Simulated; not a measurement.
# Run report: SiH$_{3}$, geometry relaxation

System: SiH$_{3}$, multiplicity 2.
Method: PBE0/def2-SVP, UKS.

Figures and captions count atoms from 1; the log counts them from 0 in places.

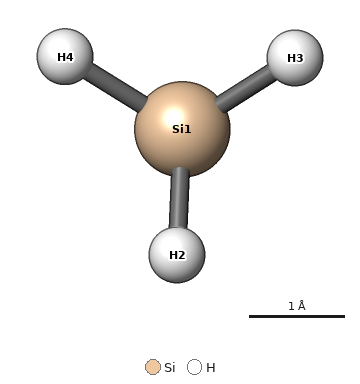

The input geometry (ball-and-stick view, seen on its broad side; atoms are numbered from 1 in the order of the input). Bond lengths as drawn: H–Si 1.48 Å.

### Input file
```yaml
crystal:
  periodic: [false, false, false]
  atoms:
    - symbol: Si
      position_ang: [0.184400, 0.664200, -0.614200]
    - symbol: H
      position_ang: [0.795900, 1.045400, -1.911300]
    - symbol: H
      position_ang: [-1.268900, 0.965100, -0.643300]
    - symbol: H
      position_ang: [0.830700, 1.427800, 0.482400]
basis:
  gaussian:
    orbitals: def2-SVP
hamiltonian:
  xc: pbe0
relax: {}
magnetization:
  spin_polarized: true
  initial_magnetization: 1
```

Machine: 1 thread of Arm Neoverse V2, 24 GiB of memory available, shared host.

Run as:
```bash
dft run input.yaml --threads 1 --pin off --max-ram 3480MiB --events-out events.jsonl --progress --plain --runs-dir runs
```

### Output
```
The last accepted step is kept in runs//last_step.txt (removed where the run ends without a failure and the disk answers)
Functional definition: PBE0
  name "PBE0"
  parameter a = 0.25
  parameter kappa = 0.804
  parameter beta = 0.06672455060314922
  exchange = (1 - a)*pbe_x(kappa = kappa, mu = beta*pi^2/3) + a*exact_x
  correlation = pbe_c(beta = beta)
338 factors; integrals over basis functions are off by at most 1.7e-4 eV
mean field evaluation 1: about -7918.4482 eV, gradient 5.2e0 eV
mean field evaluation 2: about -7918.6621 eV, gradient 1.6e0 eV
mean field evaluation 4: about -7918.6876 eV, gradient 6.0e-2 eV
mean field evaluation 8: about -7918.6875 eV, gradient 9.2e-4 eV
mean field -7918.68749573 eV, -291.0063979890 hartree, gradient 1.9e-5 eV, S^2 0.752234; 0 other end points of the search recorded, 0 dependent functions left out
the calculation of the forces begins
reference -7918.68751509 eV, -291.0063987002 hartree; 9, 8 occupied and 24, 25 virtual orbitals, 338 factors
relax step   1: F+E_penalty+E_count = -7918.68749573 eV  Δ(F+E_penalty+E_count) = +0.000e0 eV  max|allowed force component| = 2.229e-1 eV/Å  Δτ_max = 0.0000 Å  (20 SCF iters, accepted)
these checks for a lower state are left out or cut short: starts, cluster_reference, orbital_swaps, neighbouring_geometries, increment
338 factors; integrals over basis functions are off by at most 1.8e-4 eV
mean field evaluation 16: about -7918.6972 eV, gradient 1.7e-5 eV
mean field -7918.69722746 eV, -291.0067556236 hartree, gradient 1.7e-5 eV, S^2 0.752507; 0 other end points of the search recorded, 0 dependent functions left out
the calculation of the forces begins
reference -7918.69724672 eV, -291.0067563312 hartree; 9, 8 occupied and 24, 25 virtual orbitals, 338 factors
relax step   2: F+E_penalty+E_count = -7918.69722746 eV  Δ(F+E_penalty+E_count) = -9.732e-3 eV  max|allowed force component| = 5.984e-2 eV/Å  Δτ_max = 0.0412 Å  (22 SCF iters, accepted)
these checks for a lower state are left out or cut short: starts, cluster_reference, orbital_swaps, neighbouring_geometries, increment
338 factors; integrals over basis functions are off by at most 1.8e-4 eV
mean field -7918.69773297 eV, -291.0067742006 hartree, gradient 9.4e-6 eV, S^2 0.752439; 0 other end points of the search recorded, 0 dependent functions left out
the calculation of the forces begins
reference -7918.69775225 eV, -291.0067749091 hartree; 9, 8 occupied and 24, 25 virtual orbitals, 338 factors
relax step   3: F+E_penalty+E_count = -7918.69773297 eV  Δ(F+E_penalty+E_count) = -5.055e-4 eV  max|allowed force component| = 8.644e-3 eV/Å  Δτ_max = 0.0090 Å  (21 SCF iters, accepted)
338 factors; integrals over basis functions are off by at most 1.8e-4 eV
mean field evaluation 32: about -7918.6977 eV, gradient 7.7e-3 eV
```

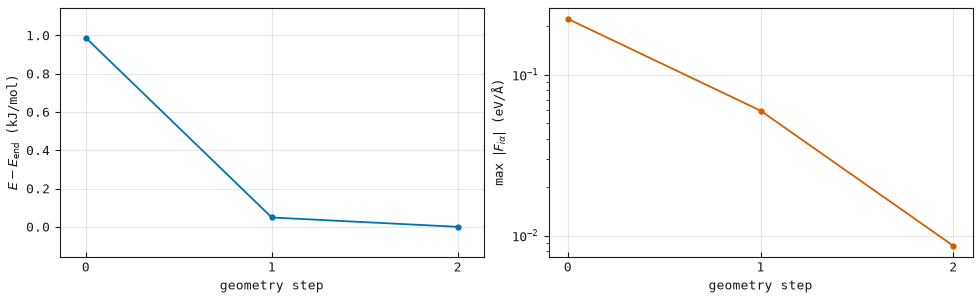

Progress of the relaxation, step by step (the first geometry is step 0 here and step 1 in the log).

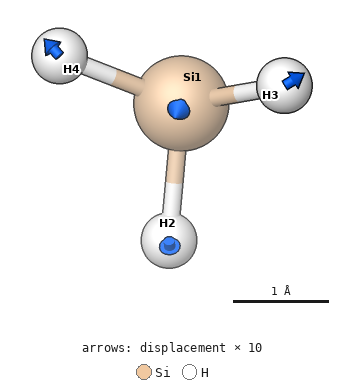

The starting structure with the displacements as blue arrows, magnified 10 times (ball-and-stick view, seen at a tilt). The two geometries are laid on each other by the best rigid fit. Over 2 geometry steps the energy falls by 0.99 kJ/mol. Largest force component: 0.22 eV/Å at the start, 0.0086 eV/Å at the end. The atom that moves furthest after the best rigid fit is Si1 (0.032 Å). Largest moves by element: Si 0.032 Å, H 0.027 Å. Among the contacts that change: Si1–H2 1.484 → 1.493 Å. (Atoms are counted from 1 in the order of the input.)

```
mean field -7918.69773297 eV, -291.0067742006 hartree, gradient 9.4e-6 eV, S^2 0.752439; 1 other end points of the search recorded, 0 dependent functions left out
the calculation of the forces begins
reference -7918.69775225 eV, -291.0067749091 hartree; 9, 8 occupied and 24, 25 virtual orbitals, 338 factors
Total energy: -7918.69775225 eV, -291.0067749091 hartree
Atom 0 at     0.180327     0.695667    -0.619535 Å, force     0.000775    -0.008644     0.001969 eV/Å
Atom 1 at     0.809360     1.033010    -1.931374 Å, force     0.002336     0.002634    -0.005434 eV/Å
Atom 2 at    -1.290912     0.951741    -0.639909 Å, force    -0.005304     0.002164    -0.000294 eV/Å
Atom 3 at     0.843325     1.422082     0.504419 Å, force     0.002193     0.003846     0.003760 eV/Å
Dipole moment:     0.000834    -0.006079     0.000946 e Å
```

### Trajectory as extended XYZ (Å, eV, eV/Å), 3 frames, from step=1 to step=3
```
4
Properties=species:S:1:pos:R:3:forces:R:3 step=1 energy=-7918.68750
Si    0.1844    0.6642   -0.6142   -0.0139   0.0814  -0.0089
H     0.7959    1.0454   -1.9113    0.1198  -0.0433  -0.2059
H    -1.2689    0.9651   -0.6433   -0.2229  -0.0567   0.0160
H     0.8307    1.4278    0.4824    0.1170   0.0185   0.1988
4
Properties=species:S:1:pos:R:3:forces:R:3 step=2 energy=-7918.69723
Si    0.1792    0.7044   -0.6210    0.0066  -0.0598   0.0119
H     0.8118    1.0297   -1.9347   -0.0112   0.0218   0.0119
H    -1.2946    0.9483   -0.6392    0.0162   0.0220  -0.0045
H     0.8457    1.4200    0.5085   -0.0116   0.0160  -0.0193
4
Properties=species:S:1:pos:R:3:forces:R:3 step=3 energy=-7918.69773
Si    0.1803    0.6957   -0.6195    0.0008  -0.0086   0.0020
H     0.8094    1.0330   -1.9314    0.0023   0.0026  -0.0054
H    -1.2909    0.9517   -0.6399   -0.0053   0.0022  -0.0003
H     0.8433    1.4221    0.5044    0.0022   0.0038   0.0038
```

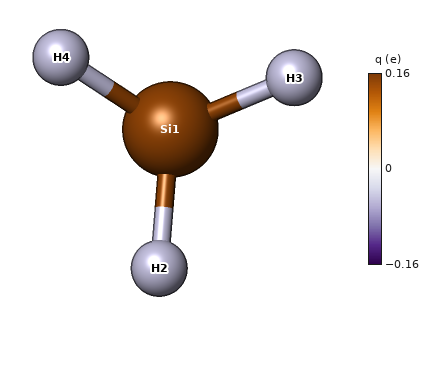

Mulliken charges, as the colour of each atom (ball-and-stick view, seen on its broad side; atoms are numbered from 1 in the order of the input). By element: Si +0.15 and H −0.05 e.

### Summary

```json
{"quantity": "outcome", "value": "converged"}
{"quantity": "total energy", "value": "−291.006775 hartree"}
{"quantity": "basis functions", "value": "33"}
{"quantity": "largest force", "value": "0.009 eV/Å"}
{"quantity": "⟨S²⟩", "value": "0.752"}
{"quantity": "SCF solution under orbital rotations", "value": "stable"}
{"quantity": "dipole moment", "value": "0.03 D"}
{"quantity": "wall time", "value": "2 s"}
{"quantity": "peak memory", "value": "0.094 GiB"}
```
